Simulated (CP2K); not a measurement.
# Si2H5OF (SMILES O[SiH](F)[SiH3]) at PBE0/TZV2P-MOLOPT-PBE0-GTH (core potential)

Aim: the energy change on altering one bond length of Si2H5OF at PBE0/TZV2P-MOLOPT-PBE0-GTH (core potential), from 2 runs. 

The results are computed with CP2K 2026.2.

### 1 Starting point

Si2H5OF: 9 atoms, total charge 0, spin state singlet. SMILES: `O[SiH](F)[SiH3]`. The shape is that of a PBE0-D4/def2-TZVP optimisation. This is one conformer, not always the lowest.

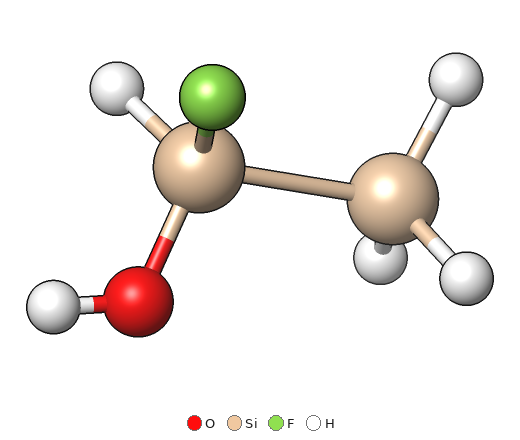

Viewed from a chosen angle; oxygen red, silicon light orange, fluorine green, hydrogen white.

### 2 A single-point energy at PBE0/TZV2P-MOLOPT-PBE0-GTH (core potential)

calc.inp reads:

```
&GLOBAL
  PROJECT calc
  RUN_TYPE ENERGY
  PRINT_LEVEL MEDIUM
&END GLOBAL

&FORCE_EVAL
  METHOD Quickstep
  &DFT
    BASIS_SET_FILE_NAME BASIS_MOLOPT_UZH
    BASIS_SET_FILE_NAME BASIS_ADMM_UZH
    POTENTIAL_FILE_NAME POTENTIAL_UZH
    CHARGE 0
    MULTIPLICITY 1
    &QS
      METHOD GPW
      EPS_DEFAULT 1.0E-10
    &END QS
    &MGRID
      CUTOFF 400
      REL_CUTOFF 50
      NGRIDS 4
    &END MGRID
    &POISSON
      PERIODIC NONE
      POISSON_SOLVER MULTIPOLE
    &END POISSON
    &SCF
      SCF_GUESS ATOMIC
      EPS_SCF 1.0E-06
      MAX_SCF 100
      ADDED_MOS 3
      &DIAGONALIZATION
        ALGORITHM STANDARD
      &END DIAGONALIZATION
      &MIXING
        METHOD DIRECT_P_MIXING
        ALPHA 0.4
      &END MIXING
    &END SCF
    &XC
      &XC_FUNCTIONAL
        &PBE
          SCALE_X 0.75
          SCALE_C 1.0
        &END PBE
      &END XC_FUNCTIONAL
      &HF
        FRACTION 0.25
        &SCREENING
          EPS_SCHWARZ 1.0E-09
          SCREEN_ON_INITIAL_P F
        &END SCREENING
        &INTERACTION_POTENTIAL
          POTENTIAL_TYPE COULOMB
        &END INTERACTION_POTENTIAL
        &MEMORY
          MAX_MEMORY 1050
        &END MEMORY
      &END HF
    &END XC
    &AUXILIARY_DENSITY_MATRIX_METHOD
      ADMM_TYPE ADMMS
      EXCH_CORRECTION_FUNC PBEX
    &END AUXILIARY_DENSITY_MATRIX_METHOD
    &PRINT
      &MOMENTS
        PERIODIC F
        REFERENCE COM
        MAX_MOMENT 1
      &END MOMENTS
      &MO ON
        ENERGIES T
        OCCUPATION_NUMBERS T
        NDIGITS 6
        &EACH
          QS_SCF 0
        &END EACH
        ADD_LAST NUMERIC
      &END MO
      &HIRSHFELD OFF
      &END HIRSHFELD
    &END PRINT
  &END DFT
  &SUBSYS
    &CELL
      ABC [angstrom] 10.8 9.6 11.6
      PERIODIC NONE
    &END CELL
    &COORD
      O      4.904450     4.084100     7.524200
      Si     4.465450     4.534300     6.013800
      F      3.521350     5.828700     6.075500
      Si     6.431950     5.066000     4.864400
      H      4.246450     3.689300     8.099100
      H      3.632350     3.479500     5.375500
      H      6.095650     5.555500     3.500900
      H      7.278650     3.849700     4.742200
      H      7.184750     6.120500     5.592300
    &END COORD
    &KIND O
      BASIS_SET ORB TZV2P-MOLOPT-PBE0-GTH-q6
      BASIS_SET AUX_FIT admm-tzp-q6
      POTENTIAL GTH-PBE0-q6
    &END KIND
    &KIND Si
      BASIS_SET ORB TZV2P-MOLOPT-PBE0-GTH-q4
      BASIS_SET AUX_FIT admm-tzp-q4
      POTENTIAL GTH-PBE0-q4
    &END KIND
    &KIND F
      BASIS_SET ORB TZV2P-MOLOPT-PBE0-GTH-q7
      BASIS_SET AUX_FIT admm-tzp-q7
      POTENTIAL GTH-PBE0-q7
    &END KIND
    &KIND H
      BASIS_SET ORB TZV2P-MOLOPT-PBE0-GTH-q1
      BASIS_SET AUX_FIT admm-tzp-q1
      POTENTIAL GTH-PBE0-q1
    &END KIND
  &END SUBSYS
&END FORCE_EVAL
```

The run is started by

```console
$ OMP_NUM_THREADS=1 cp2k.psmp -i calc.inp -o calc.out
```

Output:

```text
CP2K| version string:                                       CP2K version 2026.2
[...]
 GLOBAL| Method name                                                        CP2K
[...]
 GLOBAL| Run type                                                         ENERGY
[...]
 DFT| Spin restricted Kohn-Sham (RKS) calculation                            RKS
 DFT| Multiplicity                                                             1
[...]
 DFT| Charge                                                                   0
[...]
 FUNCTIONAL| PBE:
 QS| Method:                                                                 GPW
[...]
 QS| Density cutoff [a.u.]:                                                200.0
[...]
 QS| Relative density cutoff [a.u.]:                                        25.0
[...]
                             - Atoms:                                          9
[...]
                             - Spherical basis functions:                    186
[...]
 Number of electrons:                                                         26
[...]
     1 P_Mix/Diag. 0.40E+00    3.7     1.12023927       -48.6086545814 -4.86E+01
[...]
    15 DIIS/Diag.  0.11E-05    2.2     0.00000034       -51.1308105529 -4.90E-11
  *** SCF run converged in    15 steps ***
[...]
  Overlap energy of the core charge distribution:               0.00000010923741
  Self energy of the core charge distribution:               -134.03337627320346
  Core Hamiltonian energy:                                     36.96043745857962
  Hartree energy:                                              58.32266996765434
  Exchange-correlation energy:                                 -9.51917994354600
  Hartree-Fock Exchange energy:                                -2.86136187164160
  Total energy:                                               -51.13081055291968
[...]
                     Mulliken Population Analysis
 #  Atom  Element  Kind  Atomic population                           Net charge
       1     O        1          6.371483                             -0.371483
       2     Si       2          3.332269                              0.667731
       3     F        3          7.391165                             -0.391165
       4     Si       2          3.791773                              0.208227
       5     H        4          0.861115                              0.138885
       6     H        4          1.074671                             -0.074671
       7     H        4          1.059549                             -0.059549
       8     H        4          1.060514                             -0.060514
       9     H        4          1.057461                             -0.057461
 # Total charge                             26.000000                 -0.000000
[...]
  Dipole moment [Debye]
    X= -0.2491351E+00 Y= -0.1401873E+01 Z=  0.2696058E+00  Total=      1.4491385
 ENERGY| Total FORCE_EVAL ( QS ) energy [hartree]            -51.130810552919677
[...]
```

Run time: 40 s. Hardware: 1 thread of INTEL XEON PLATINUM 8581C at 2.30GHz (Emerald Rapids), shared host; peak memory 1.2 GiB.

### 3 The distorted shape, same level

job.inp reads:

```
&GLOBAL
 PROJECT job
 RUN_TYPE ENERGY
 PRINT_LEVEL MEDIUM
&END GLOBAL

&FORCE_EVAL
 METHOD QUICKSTEP
 &DFT
  BASIS_SET_FILE_NAME BASIS_MOLOPT_UZH
  BASIS_SET_FILE_NAME BASIS_ADMM_UZH
  POTENTIAL_FILE_NAME POTENTIAL_UZH
  # Quickstep
  &QS
   METHOD GPW
   EPS_DEFAULT 1.0E-10
  &END QS
  &MGRID
   CUTOFF 400
   REL_CUTOFF 50
   NGRIDS 4
  &END MGRID
  &POISSON
   PERIODIC NONE
   POISSON_SOLVER MULTIPOLE
  &END POISSON
  &SCF
   SCF_GUESS ATOMIC
   EPS_SCF 1.0E-06
   MAX_SCF 100
   ADDED_MOS 10
   &DIAGONALIZATION
    ALGORITHM STANDARD
   &END DIAGONALIZATION
   &MIXING
    METHOD DIRECT_P_MIXING
    ALPHA 0.4
   &END MIXING
  &END SCF
  &XC
   &XC_FUNCTIONAL
    &PBE
     SCALE_X 0.75
     SCALE_C 1.0
    &END PBE
   &END XC_FUNCTIONAL
   # exact exchange
   &HF
    FRACTION 0.25
    &SCREENING
     EPS_SCHWARZ 1.0E-09
    &END SCREENING
    &MEMORY
     MAX_MEMORY 1050
    &END MEMORY
   &END HF
  &END XC
  &AUXILIARY_DENSITY_MATRIX_METHOD
   ADMM_TYPE ADMMS
   EXCH_CORRECTION_FUNC PBEX
  &END AUXILIARY_DENSITY_MATRIX_METHOD
  &PRINT
   &MOMENTS
    PERIODIC F
    REFERENCE COM
    MAX_MOMENT 1
   &END MOMENTS
   &MO ON
    ENERGIES T
    OCCUPATION_NUMBERS T
    NDIGITS 6
    &EACH
     QS_SCF 0
    &END EACH
    ADD_LAST NUMERIC
   &END MO
   &HIRSHFELD OFF
   &END HIRSHFELD
  &END PRINT
 &END DFT
 &SUBSYS
  # vacuum box
  &CELL
   ABC 10.8 9.8 11.6
   PERIODIC NONE
  &END CELL
  &COORD
   O     -0.505408    -0.768958     1.658927
   Si    -0.944408    -0.318758     0.148527
   F     -1.888508     0.975642     0.210227
   Si     1.022092     0.212942    -1.000873
   H     -1.163408    -1.163758     2.233827
   H     -1.777508    -1.373558    -0.489773
   H      0.685792     0.702442    -2.364373
   H      1.868792    -1.003358    -1.123073
   H      1.887800     1.425600    -0.163800
  &END COORD
  &TOPOLOGY
   &CENTER_COORDINATES
   &END CENTER_COORDINATES
  &END TOPOLOGY
  &KIND O
   BASIS_SET ORB TZV2P-MOLOPT-PBE0-GTH-q6
   BASIS_SET AUX_FIT admm-tzp-q6
   POTENTIAL GTH-PBE0-q6
  &END KIND
  &KIND Si
   BASIS_SET ORB TZV2P-MOLOPT-PBE0-GTH-q4
   BASIS_SET AUX_FIT admm-tzp-q4
   POTENTIAL GTH-PBE0-q4
  &END KIND
  &KIND F
   BASIS_SET ORB TZV2P-MOLOPT-PBE0-GTH-q7
   BASIS_SET AUX_FIT admm-tzp-q7
   POTENTIAL GTH-PBE0-q7
  &END KIND
  &KIND H
   BASIS_SET ORB TZV2P-MOLOPT-PBE0-GTH-q1
   BASIS_SET AUX_FIT admm-tzp-q1
   POTENTIAL GTH-PBE0-q1
  &END KIND
 &END SUBSYS
&END FORCE_EVAL
```

The run is started by

```console
$ OMP_NUM_THREADS=1 cp2k.psmp -i job.inp -o job.out
```

Output (excerpt; [...] marks lines left out):

```text
CP2K| version string:                                       CP2K version 2026.2
[...]
 GLOBAL| Method name                                                        CP2K
[...]
 GLOBAL| Run type                                                         ENERGY
[...]
 DFT| Spin restricted Kohn-Sham (RKS) calculation                            RKS
 DFT| Multiplicity                                                             1
[...]
 DFT| Charge                                                                   0
[...]
 FUNCTIONAL| PBE:
 QS| Method:                                                                 GPW
[...]
 QS| Density cutoff [a.u.]:                                                200.0
[...]
 QS| Relative density cutoff [a.u.]:                                        25.0
[...]
                             - Atoms:                                          9
[...]
                             - Spherical basis functions:                    186
[...]
 Number of electrons:                                                         26
[...]
     1 P_Mix/Diag. 0.40E+00    4.3     0.99997665       -48.6009621286 -4.86E+01
[...]
    15 DIIS/Diag.  0.15E-05    2.7     0.00000057       -51.1181557648 -1.01E-10
  *** SCF run converged in    15 steps ***
[...]
  Overlap energy of the core charge distribution:               0.00000009605207
  Self energy of the core charge distribution:               -134.03337627320346
  Core Hamiltonian energy:                                     36.84802141895570
  Hartree energy:                                              58.40331813601206
  Exchange-correlation energy:                                 -9.48693671234287
  Hartree-Fock Exchange energy:                                -2.84918243030855
  Total energy:                                               -51.11815576483504
[...]
                     Mulliken Population Analysis
 #  Atom  Element  Kind  Atomic population                           Net charge
       1     O        1          6.369648                             -0.369648
       2     Si       2          3.333473                              0.666527
       3     F        3          7.389923                             -0.389923
[...]
  Dipole moment [Debye]
    X= -0.4233241E+00 Y= -0.1608714E+01 Z=  0.1573201E+00  Total=      1.6709019
 ENERGY| Total FORCE_EVAL ( QS ) energy [hartree]            -51.118155764835038
[...]
```

It took 47 s on 1 thread of INTEL XEON PLATINUM 8581C at 2.30GHz (Emerald Rapids), shared host; peak memory 1.2 GiB.

### 4 Results

Level: PBE0/TZV2P-MOLOPT-PBE0-GTH (core potential).

| quantity | value |
| --- | --- |
| first shape: total energy | -51.13081 Eh |
| first shape: dipole moment | 1.45 D |
| first shape: HOMO energy | -8.32 eV |
| first shape: LUMO energy | -0.28 eV |
| first shape: HOMO–LUMO gap | 8.04 eV |
| distorted shape: total energy | -51.11816 Eh |
| distorted shape: dipole moment | 1.67 D |
| distorted shape: HOMO energy | -8.34 eV |
| distorted shape: LUMO energy | -0.50 eV |
| distorted shape: HOMO–LUMO gap | 7.84 eV |
| energy change with the Si4–H9 bond stretched from 1.486 to 1.709 Å | 0.344 eV |

**Reading.** With the Si4–H9 bond stretched from 1.486 to 1.709 Å the energy rises by 0.34 eV (33.2 kJ/mol).
